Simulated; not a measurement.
# AlAs wire along [110], 36 atoms a period, H-terminated: bands under strain, part 2 of 2

What gap, if any, does the AlAs wire along [110], 36 atoms a period, H-terminated have, and how does it change under strain?

DFT PBE, plane waves, PAW; relaxation of a wire's period; PAW set soft_1 (the session's first sound run).

So far. Step 2 (Relaxing the period): The cell's length comes to 4.158 Å with spin left out.

## (3) The perfect wire

This step: DFT PBE, plane waves, PAW; bands of a perfect wire; PAW set soft_1.

At the relaxed period the bands are computed along the axis; those that cross an energy going forward count the channels that a perfect wire would open there.

File input.yaml:

```yaml
crystal:
  lattice:
    - [24.359, 0.0, 0.0]
    - [0.0, 23.545, 0.0]
    - [0.0, 0.0, 4.1576987448]
  atoms:
    - { symbol: H, position: [0.200517669, 0.394976646, 0.0] }
    - { symbol: Al, position: [0.238677528, 0.450087829, 0.0] }
    - { symbol: As, position: [0.410126939, 0.203211964, 0.0] }
    - { symbol: As, position: [0.413114972, 0.372142181, 0.0] }
    - { symbol: H, position: [0.447523322, 0.151473232, 0.0] }
    - { symbol: Al, position: [0.474123966, 0.28710251, 0.0] }
    - { symbol: Al, position: [0.471476009, 0.459864177, 0.0] }
    - { symbol: As, position: [0.642241992, 0.205461227, 0.0] }
    - { symbol: As, position: [0.644686484, 0.368226985, 0.0] }
    - { symbol: H, position: [0.675307284, 0.150439256, 0.0] }
    - { symbol: Al, position: [0.711976588, 0.285276152, 0.0] }
    - { symbol: Al, position: [0.701523872, 0.454316653, 0.0] }
    - { symbol: H, position: [0.865412471, 0.540222297, 0.184430224] }
    - { symbol: H, position: [0.263099119, 0.285642521, 0.229844947] }
    - { symbol: H, position: [0.146071728, 0.541423709, 0.270352022] }
    - { symbol: H, position: [0.747154822, 0.286931353, 0.313095462] }
    - { symbol: As, position: [0.304939081, 0.284925379, 0.5] }
    - { symbol: As, position: [0.294633518, 0.631742717, 0.5] }
    - { symbol: As, position: [0.295090865, 0.459305106, 0.5] }
    - { symbol: H, position: [0.31297805, 0.137774514, 0.5] }
    - { symbol: H, position: [0.314245934, 0.775295536, 0.5] }
    - { symbol: Al, position: [0.3543012, 0.189929102, 0.5] }
    - { symbol: Al, position: [0.357516969, 0.377757035, 0.5] }
    - { symbol: Al, position: [0.353481411, 0.546623252, 0.5] }
    - { symbol: Al, position: [0.352187914, 0.72019803, 0.5] }
    - { symbol: As, position: [0.529400134, 0.284837494, 0.5] }
    - { symbol: As, position: [0.526590647, 0.628617563, 0.5] }
    - { symbol: As, position: [0.528060949, 0.456986533, 0.5] }
    - { symbol: As, position: [0.523741299, 0.797556516, 0.5] }
    - { symbol: H, position: [0.545928686, 0.141119851, 0.5] }
    - { symbol: H, position: [0.562070442, 0.848668004, 0.5] }
    - { symbol: Al, position: [0.585900033, 0.195136495, 0.5] }
    - { symbol: Al, position: [0.588900468, 0.371049812, 0.5] }
    - { symbol: Al, position: [0.586479512, 0.543124287, 0.5] }
    - { symbol: Al, position: [0.58462165, 0.714154037, 0.5] }
    - { symbol: As, position: [0.761452101, 0.620296481, 0.5] }
    - { symbol: As, position: [0.758264372, 0.461576825, 0.5] }
    - { symbol: H, position: [0.793646399, 0.675786447, 0.5] }
    - { symbol: H, position: [0.789029283, 0.405285596, 0.5] }
    - { symbol: Al, position: [0.831088134, 0.538497273, 0.5] }
    - { symbol: H, position: [0.747154822, 0.286931353, 0.686904538] }
    - { symbol: H, position: [0.146071728, 0.541423709, 0.729647978] }
    - { symbol: H, position: [0.263099119, 0.285642521, 0.770155053] }
    - { symbol: H, position: [0.865412471, 0.540222297, 0.815569776] }
    - { symbol: As, position: [0.187926494, 0.543103985, 0.0] }
    - { symbol: H, position: [0.193887513, 0.687891663, 0.0] }
    - { symbol: Al, position: [0.238031119, 0.638184353, 0.0] }
    - { symbol: As, position: [0.410724418, 0.544634736, 0.0] }
    - { symbol: As, position: [0.410255979, 0.716774178, 0.0] }
    - { symbol: H, position: [0.43271129, 0.863195648, 0.0] }
    - { symbol: Al, position: [0.468710045, 0.63180579, 0.0] }
    - { symbol: Al, position: [0.46575272, 0.804921156, 0.0] }
    - { symbol: As, position: [0.643687036, 0.542195551, 0.0] }
    - { symbol: As, position: [0.641982364, 0.709272327, 0.0] }
    - { symbol: H, position: [0.677429952, 0.762566818, 0.0] }
    - { symbol: Al, position: [0.705165941, 0.625479091, 0.0] }
kpoints:
  mp_grid: { grid: [1, 1, 20] }
  band_path: { path: ["Γ", Z], npoints: 90 }
scf:
  occupations: { method: fermi_dirac, width: 0.05 }
hamiltonian:
  xc: pbe
  pseudopotentials: { kind: paw, paw: { folder: soft_1 } }
output:
  dos: { e_range: [-5, 4] }
  write_potential: true
  write_density: true
  volumetric_format: npy
```

Run with:

```bash
$ dft run input.yaml --threads 16 --pin off --max-ram 61440MiB --backend cuda --events-out ev --progress --plain --runs-dir out --max-vram 78GiB
```

Numbers of over 12 decimals in the logs are rounded to 6 here.

What it wrote:

```text
[...]
Crystal: 56 atoms, lattice volume = 2384.576 Å³
Basis set: ecut = 420 eV, 46443 PW (Γ)
Bands: 228, of which v1, the nominal top of the filled ones, is band 172 counted from 1 (171 counted from 0)
Symmetry: 2 space group operations
[...]
k-points: 11 of 20
[...]
SCF iter   1: F=—  HF=-97421.773742 eV  |F-HF|=—  |Δ(HF+E_count)|=         —  Δρ=3.51e-2  dr2=3.39e1  ethr=3.10e-3  ⟨swp⟩=7.0  Hψ=11130  notcnv=0  defer=44
[...]
SCF iter   6: F=—  HF=-97411.561814 eV  |F-HF|=—  |Δ(HF+E_count)|=   1.20e-3  Δρ=3.24e-4  dr2=5.05e-3  ethr=1.25e-5  ⟨swp⟩=1.9  Hψ=2721  notcnv=0  defer=463
[...]
SCF iter  10: F=—  HF=-97411.564205 eV  |F-HF|=—  |Δ(HF+E_count)|=   1.01e-3  Δρ=6.95e-6  dr2=3.59e-6  ethr=6.19e-9  ⟨swp⟩=2.0  Hψ=2925  notcnv=0  defer=463
[...]
SCF iter  12: F=-97411.564207 eV  HF=-97411.564207 eV  |F-HF|=4.39e-8  |Δ(HF+E_count)|=   2.36e-7  Δρ=1.12e-6  dr2=4.47e-8  ethr=2.91e-11  ⟨swp⟩=16.1  Hψ=12769  notcnv=0
SCF 1 converged in 12 iterations: F = -97411.564207 eV  dr2 = 4.47e-8
[...]
NSCF: frozen V_eff on 91 k-points
[...]
SCF converged after 12 iterations
[...]
```

Wall time 23 s (1 × NVIDIA GB200 with 16 threads of Arm Neoverse V2, shared host); peak memory 3.3 GiB.

The column dr2 measures how far the density is from self-consistency, as an energy; F and HF (Harris–Foulkes) agree once it is small.

Numbers from this step:

| Item | Value |
| --- | --- |
| energy at zero smearing | -97411.5634 eV |
| band gap on the path through both edges | 0.3661 eV |

The electronic bands at the labelled points (eV, zero at the Fermi level; v1 is the highest filled band, c1 the lowest empty one):

```csv
point,v4,v3,v2,v1,c1,c2,c3,c4
Γ,-1.87,-1.83,-0.48,-0.19,0.18,0.46,0.61,0.64
Z,-2.49,-2.29,-2.20,-1.94,0.48,0.65,0.77,0.79
```

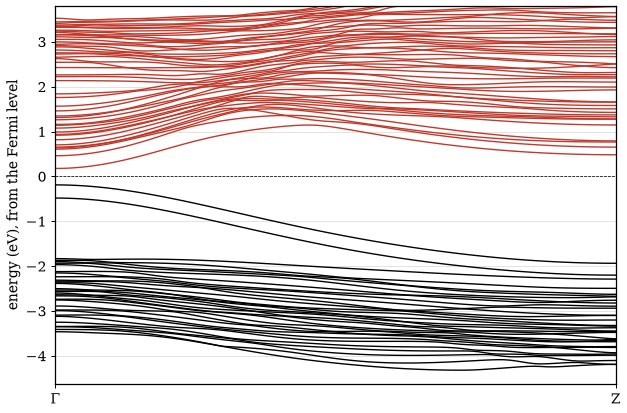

Electronic bands along the path; lines of filled and empty bands in two colours.

The gap is 0.366 eV, with spin left out.

The path shows a direct gap of 0.37 eV (valence top at Γ, conduction bottom at Γ).

## (4) At a strained period, period over the relaxed period 0.97, k-mesh 1×1×15

This step: DFT PBE, plane waves, PAW; relaxation at a fixed period; PAW set soft_1.

The period is set to 0.97 times the relaxed one and the atoms relax within it: strain changes bond lengths and angles, which shifts the bands against each other. Against the first PBE run of this kind, the mesh along the wire has 15 points against 20.

The cell differs from the one that the last finished run ended in (c 4.158 → 4.033 Å).

Edit input.yaml of step 3 so:

```diff
@@ -4,3 +4,3 @@
     - [0.0, 23.545, 0.0]
-    - [0.0, 0.0, 4.1576987448]
+    - [0.0, 0.0, 4.0329677825]
   atoms:
@@ -63,3 +63,3 @@
 kpoints:
-  mp_grid: { grid: [1, 1, 20] }
+  mp_grid: { grid: [1, 1, 15] }
   band_path: { path: ["Γ", Z], npoints: 90 }
@@ -70,6 +70,6 @@
   pseudopotentials: { kind: paw, paw: { folder: soft_1 } }
+relax:
+  max_steps: 40
+  f_tol: 0.02
 output:
-  dos: { e_range: [-5, 4] }
-  write_potential: true
-  write_density: true
-  volumetric_format: npy
+  stress: true
```

What it wrote:

```text
Warning: output.stress: scf.convergence.dr2_threshold = 1e-7 eV (the SCF's general default) is looser than the 5.6e-9 eV advised for a printed stress (1e-10 eV for each atom of the cell: 56). What an SCF threshold leaves in a stress goes as its square root, and in the free energy as the threshold itself, and one threshold admits the most on a small cell: [figures from the program's tests cut] Every solve of this run answers to scf.convergence.dr2_threshold,  [...]
[...]
Crystal: 56 atoms, lattice volume = 2313.039 Å³
Basis set: ecut = 420 eV, 45243 PW (Γ), exchange–correlation on 360×320×54 points (8 copies of the dense FFT grid, shifted against one another)
Bands: 228, of which v1, the nominal top of the filled ones, is band 172 counted from 1 (171 counted from 0)
Symmetry: 2 space group operations
[...]
k-points: 8 of 15
[...]
SCF iter   1: F=—  HF=-97421.628379 eV  |F-HF|=—  |Δ(HF+E_count)|=         —  Δρ=3.62e-2  dr2=3.44e1  ethr=3.10e-3  ⟨swp⟩=7.0  Hψ=8088  notcnv=0  defer=12
[...]
SCF iter   2: F=—  HF=-97412.960216 eV  |F-HF|=—  |Δ(HF+E_count)|=    8.67e0  Δρ=1.63e-2  dr2=7.01e0  ethr=3.10e-3  ⟨swp⟩=3.0  Hψ=2688  notcnv=0  defer=395
[...]
SCF iter  10: F=-97411.137607 eV  HF=-97411.137608 eV  |F-HF|=3.05e-7  |Δ(HF+E_count)|=   7.40e-6  Δρ=7.69e-6  dr2=3.70e-6  ethr=2.91e-9  ⟨swp⟩=4.0  Hψ=5107  notcnv=0
SCF 1 converged in 10 iterations: F = -97411.137607 eV  dr2 = 3.70e-6
[...]
relax step   1: F+E_penalty+E_count = -97411.13760725 eV  Δ(F+E_penalty+E_count) = +0.000e0 eV  max|allowed force component| = 4.525e-1 eV/Å  Δτ_max = 0.0000 Å  (10 SCF iters, dr2 threshold 1.00e-5 eV, accepted)
[...]
SCF 2 converged in 8 iterations: F = -97411.282751 eV  dr2 = 2.96e-6
relax step   2: F+E_penalty+E_count = -97411.28275058 eV  Δ(F+E_penalty+E_count) = -1.451e-1 eV  max|allowed force component| = 2.080e-1 eV/Å  Δτ_max = 0.1017 Å  (8 SCF iters, dr2 threshold 1.28e-5 eV, accepted)
[...]
SCF 3 converged in 7 iterations: F = -97411.289040 eV  dr2 = 5.45e-7
relax step   3: F+E_penalty+E_count = -97411.28903971 eV  Δ(F+E_penalty+E_count) = -6.289e-3 eV  max|allowed force component| = 3.460e-2 eV/Å  Δτ_max = 0.0400 Å  (7 SCF iters, dr2 threshold 2.71e-6 eV, accepted)
[...]
SCF 4 converged in 7 iterations: F = -97411.289673 eV  dr2 = 4.06e-8
relax step   4: F+E_penalty+E_count = -97411.28967329 eV  Δ(F+E_penalty+E_count) = -6.336e-4 eV  max|allowed force component| = 1.162e-2 eV/Å  Δτ_max = 0.0103 Å  (7 SCF iters, accepted)
[...]
SCF converged after 7 iterations
[...]
F+E_penalty+E_count = -97411.28967329 eV   max|allowed force component| = 1.162e-2 eV/Å
  atoms:
    - { symbol: H, position: [0.196091, 0.394959, 0] }
    - { symbol: Al, position: [0.234490, 0.449895, 0] }
    - { symbol: As, position: [0.409250, 0.203385, 0] }
    - { symbol: As, position: [0.412463, 0.372187, 0] }
    - { symbol: H, position: [0.446027, 0.151219, 0] }
    - { symbol: Al, position: [0.473276, 0.287168, 0] }
    - { symbol: Al, position: [0.470651, 0.459921, 0] }
    - { symbol: As, position: [0.644755, 0.205146, 0] }
    - { symbol: As, position: [0.647469, 0.368085, 0] }
    - { symbol: H, position: [0.677366, 0.149873, 0] }
    - { symbol: Al, position: [0.714186, 0.284999, 0] }
    - { symbol: Al, position: [0.704096, 0.454183, 0] }
    - { symbol: H, position: [0.870829, 0.540484, 0.181604] }
    - { symbol: H, position: [0.260110, 0.285572, 0.223291] }
    - { symbol: H, position: [0.141797, 0.541374, 0.276884] }
    - { symbol: H, position: [0.750661, 0.286601, 0.315870] }
    - { symbol: As, position: [0.302244, 0.284899, 0.500000] }
    - { symbol: As, position: [0.292430, 0.631892, 0.500000] }
    - { symbol: As, position: [0.292799, 0.459388, 0.500000] }
    - { symbol: H, position: [0.310021, 0.137869, 0.500000] }
    - { symbol: H, position: [0.311257, 0.775207, 0.500000] }
    - { symbol: Al, position: [0.351538, 0.189860, 0.500000] }
    - { symbol: Al, position: [0.354834, 0.377674, 0.500000] }
    - { symbol: Al, position: [0.350999, 0.546726, 0.500000] }
    - { symbol: Al, position: [0.349713, 0.720496, 0.500000] }
    - { symbol: As, position: [0.530548, 0.284601, 0.500000] }
    - { symbol: As, position: [0.527719, 0.628661, 0.500000] }
    - { symbol: As, position: [0.529158, 0.457008, 0.500000] }
    - { symbol: As, position: [0.524592, 0.797733, 0.500000] }
    - { symbol: H, position: [0.546101, 0.140946, 0.500000] }
    - { symbol: H, position: [0.562417, 0.849200, 0.500000] }
    - { symbol: Al, position: [0.586511, 0.194588, 0.500000] }
    - { symbol: Al, position: [0.589695, 0.370976, 0.500000] }
    - { symbol: Al, position: [0.587448, 0.543107, 0.500000] }
    - { symbol: Al, position: [0.585307, 0.714375, 0.500000] }
    - { symbol: As, position: [0.765861, 0.620281, 0.500000] }
    - { symbol: As, position: [0.762754, 0.461604, 0.500000] }
    - { symbol: H, position: [0.797420, 0.676120, 0.500000] }
    - { symbol: H, position: [0.792897, 0.404982, 0.500000] }
    - { symbol: Al, position: [0.835304, 0.538567, 0.500000] }
    - { symbol: H, position: [0.750661, 0.286601, 0.684130] }
    - { symbol: H, position: [0.141797, 0.541374, 0.723116] }
    - { symbol: H, position: [0.260110, 0.285572, 0.776709] }
    - { symbol: H, position: [0.870829, 0.540484, 0.818396] }
    - { symbol: As, position: [0.183907, 0.543021, 0] }
    - { symbol: H, position: [0.189364, 0.687571, 0] }
    - { symbol: Al, position: [0.233912, 0.638245, 0] }
    - { symbol: As, position: [0.410158, 0.544750, 0] }
    - { symbol: As, position: [0.409704, 0.716984, 0] }
    - { symbol: H, position: [0.431125, 0.863319, 0] }
    - { symbol: Al, position: [0.467946, 0.631936, 0] }
    - { symbol: Al, position: [0.464678, 0.805368, 0] }
    - { symbol: As, position: [0.646543, 0.542185, 0] }
    - { symbol: As, position: [0.644596, 0.709393, 0] }
    - { symbol: H, position: [0.679499, 0.763030, 0] }
    - { symbol: Al, position: [0.707673, 0.625647, 0] }
```

Elapsed: 25 s, on 1 × NVIDIA GB200 with 16 threads; peak memory 1.9 GiB.

Step by step:

```csv
step,energy less that of the first step (eV),largest force component (eV/Å)
1,0.0000,0.4525
2,-0.1451,0.2080
3,-0.1514,0.0346
4,-0.1521,0.0116
```

Forces are held to the 2 operations that the run works with; a distortion that breaks them can't arise in this run.

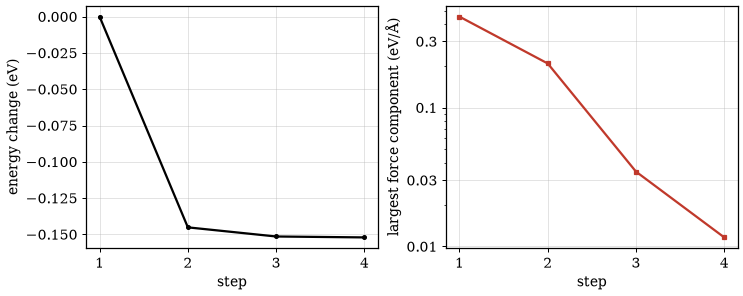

Energy and largest force along the relaxation.

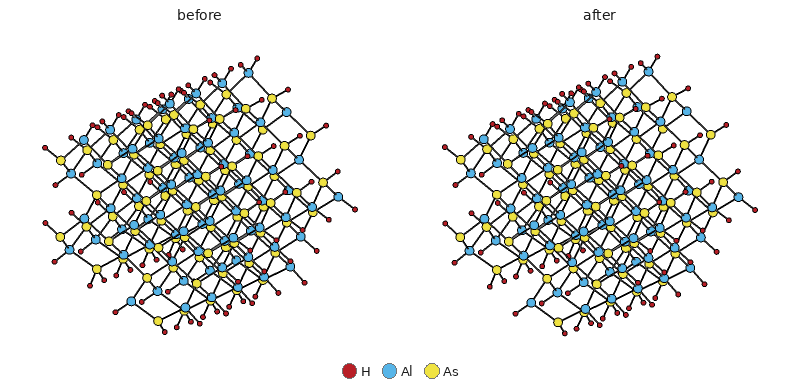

The structure before and after the relaxation, drawn at the same scale.

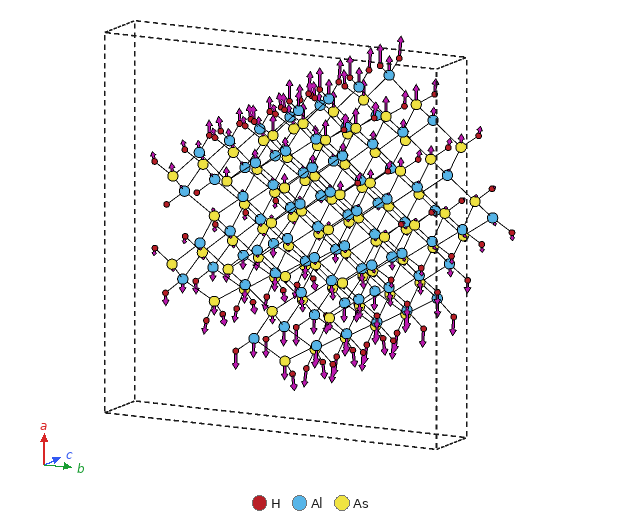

Displacements in the relaxation, exaggerated; the longest in the cell stands for 0.13 Å. 1×1×4 cells are drawn. Some periodic images of atoms are drawn too.

The atoms that moved most (Å):

```
atom      dx      dy      dz  length
 H44   0.132   0.006   0.011   0.133
 H13   0.132   0.006  -0.011   0.133
 H46  -0.110  -0.008   0.000   0.110
As37   0.109   0.001   0.000   0.109
  H1  -0.108   0.000   0.000   0.108
 H15  -0.104  -0.001   0.026   0.107
 H42  -0.104  -0.001  -0.026   0.107
As36   0.107   0.000   0.000   0.107
```

Numbers from this step:

- energy at zero smearing: -97411.2866 eV
- band gap on the path through both edges: 0.2562 eV

The electronic bands at the labelled points (eV, zero at the Fermi level; v1 is the highest filled band, c1 the lowest empty one):

```csv
point,v4,v3,v2,v1,c1,c2,c3,c4
Γ,-1.92,-1.86,-0.38,-0.11,0.18,0.51,0.57,0.62
Z,-2.73,-2.57,-2.45,-2.18,0.15,0.37,0.47,0.49
```

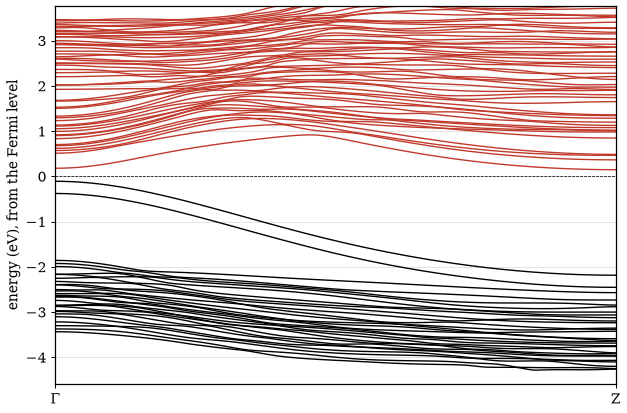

Electronic bands along the path; lines of filled and empty bands in two colours.

The gap is 0.256 eV, against 0.366 eV under PBE at the relaxed period.

## (5) Strain along the wire, period over the relaxed period 1.06, k-mesh 1×1×14

The period is set to 1.06 times the relaxed one and the atoms relax within it: strain changes bond lengths and angles, which shifts the bands against each other. Against the first PBE run of this kind, the mesh along the wire has 14 points against 20.

The cell differs from the one that the last finished run ended in (c 4.033 → 4.407 Å).

Edit input.yaml of step 4 so:

```diff
@@ -4,3 +4,3 @@
     - [0.0, 23.545, 0.0]
-    - [0.0, 0.0, 4.0329677825]
+    - [0.0, 0.0, 4.4071606695]
   atoms:
@@ -63,3 +63,3 @@
 kpoints:
-  mp_grid: { grid: [1, 1, 15] }
+  mp_grid: { grid: [1, 1, 14] }
   band_path: { path: ["Γ", Z], npoints: 90 }
```

What it wrote:

```text
[...]
Crystal: 56 atoms, lattice volume = 2527.651 Å³
Basis set: ecut = 420 eV, 49477 PW (Γ), exchange–correlation on 360×320×60 points (8 copies of the dense FFT grid, shifted against one another)
Bands: 228, of which v1, the nominal top of the filled ones, is band 172 counted from 1 (171 counted from 0)
Symmetry: 2 space group operations
[...]
k-points: 8 of 14
[...]
- { symbol: H, position: [0.853966, 0.539704, 0.807162] }
[...]
- { symbol: H, position: [0.203586, 0.688590, 0] }
    - { symbol: Al, position: [0.246849, 0.638106, 0] }
    - { symbol: As, position: [0.412323, 0.544648, 0] }
    - { symbol: As, position: [0.411552, 0.716838, 0] }
    - { symbol: H, position: [0.436079, 0.863600, 0] }
    - { symbol: Al, position: [0.470271, 0.631865, 0] }
    - { symbol: Al, position: [0.467801, 0.804546, 0] }
    - { symbol: As, position: [0.637475, 0.542364, 0] }
    - { symbol: As, position: [0.636640, 0.709555, 0] }
    - { symbol: H, position: [0.673774, 0.761702, 0] }
    - { symbol: Al, position: [0.699374, 0.625378, 0] }
```

Elapsed: 25 s, on 1 × NVIDIA GB200 with 16 threads; peak memory 2.2 GiB; 4 min of CPU time.

Step by step:

```csv
step,energy less that of the first step (eV),largest force component (eV/Å)
1,0.0000,0.7039
2,-0.3954,0.3572
3,-0.4625,0.0534
4,-0.4671,0.0202
5,-0.4669,0.0509
6,-0.4674,0.0422
7,-0.4682,0.0082
```

Relaxation step 5 was tried and not accepted.

Forces are held to the 2 operations that the run works with; a distortion that breaks them can't arise in this run.

The atoms that moved most (Å):

| atom | dx | dy | dz | length |
| --- | --- | --- | --- | --- |
| H13 | -0.279 | -0.012 | 0.037 | 0.282 |
| H44 | -0.279 | -0.012 | -0.037 | 0.282 |
| As37 | -0.245 | -0.008 | 0.000 | 0.245 |
| H1 | 0.242 | -0.008 | 0.000 | 0.242 |
| Al40 | -0.239 | -0.007 | 0.000 | 0.239 |
| H46 | 0.236 | 0.016 | 0.000 | 0.237 |
| As36 | -0.233 | 0.000 | 0.000 | 0.233 |
| H15 | 0.226 | 0.003 | -0.059 | 0.233 |

This step gave:

```
energy at zero smearing                 : -97410.6566 eV
band gap on the path through both edges : 0.3994 eV
```

The gap is 0.399 eV, against 0.366 eV under PBE at the relaxed period.

## (6) Summary of results

- cell length, PBE: 4.158 Å
- gap, PBE: 0.366 eV
- gap, period scaled by 0.97: 0.256 eV
- gap, period scaled by 1.06: 0.399 eV

Under PBE the cell's length is 4.16 Å, and a gap of 0.37 eV makes it a semiconductor. Strain matters: under PBE the gap goes from 0.37 eV to 0.256 eV at 0.97 times the period and 0.399 eV at 1.06 times the period. Where the gap is under about 0.35 eV, the smearing of 0.05 eV partly fills the band edges in the SCF. Plain hydrogen on a compound's surface is a simple closure: it may leave surface states, and facets that end in unlike atoms put a field across the wire, both of which shrink the gap.

[Logs are printed without paths, hosts, clocks, repeated set-up lines and the standing remarks that a program may print on its own settings, such as how far it seeks lower states.]

[Hosts, paths, dates, database ids (printed as entryN), source tags and the programs' standing remarks are cut or masked in the printed files.]
